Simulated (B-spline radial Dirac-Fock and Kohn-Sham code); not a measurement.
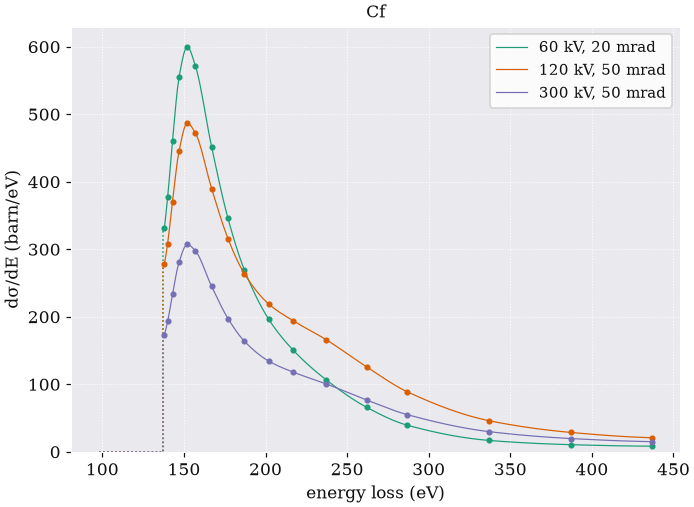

Energy-differential cross section of an inner-shell edge in electron energy loss, for the beam voltage and collection angle in the key. Species: the californium atom, O4 (5d3/2) edge at 137.0 eV. Method: the first Born approximation on oscillator strengths in a Dirac–Hartree–Slater potential with a Latter tail, continuum alone (no white lines or fine structure) (computed with a radial B-spline solver).

What shape has the edge at 60 kV, 20 mrad?

Answer. A delayed maximum about 15 eV above the edge; the outgoing f wave must pass a centrifugal barrier.
